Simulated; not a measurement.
```xyz
9

C     1.2620    1.1445   -1.8756
C     0.7811    0.8123   -0.7986
Si    0.0172    0.2945    0.7710
P    -1.9833   -0.7133    0.4892
H     1.6918    1.4408   -2.8279
H    -0.1880    1.5010    1.6466
H     0.9313   -0.6724    1.4737
H    -1.4701   -1.5356   -0.5805
H    -2.4192    0.3104   -0.4306
```

The calculation used RKS LDA/def2-SVP.

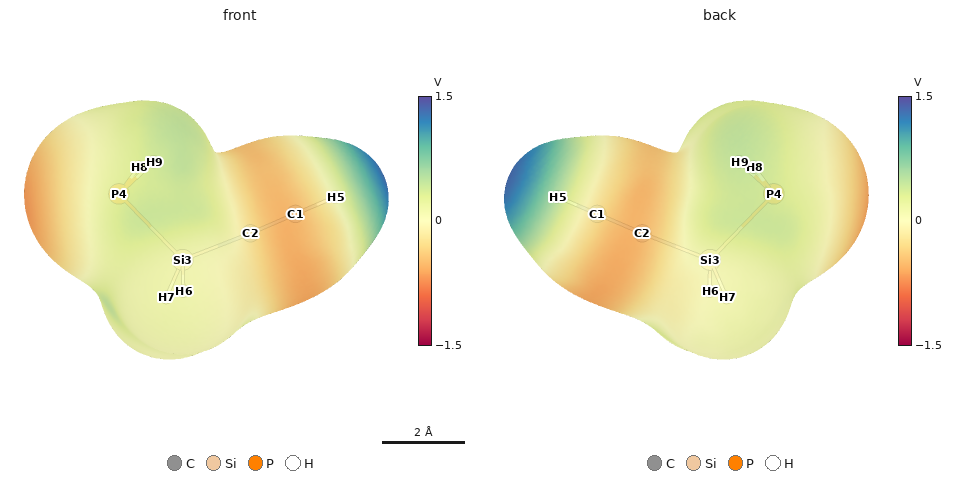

C$_{2}$H$_{5}$PSi (SMILES C#C[SiH2]P). The molecular electrostatic potential painted on the density surface at 0.001 e/bohr³, seen from the front and from behind; red is negative and blue positive.

Which sites attract a positive test charge, and which a negative one?

A positive charge is drawn to the negative regions and a negative charge to the positive ones. The most negative region (about −0.7 V) lies over P4, the most positive (about +1.3 V) over H5.

Cost: the LDA/def2-SVP relaxation behind this (9 atoms in its input) took 28 s on one thread of Arm Neoverse V2. The host was shared, and the program was a development build.
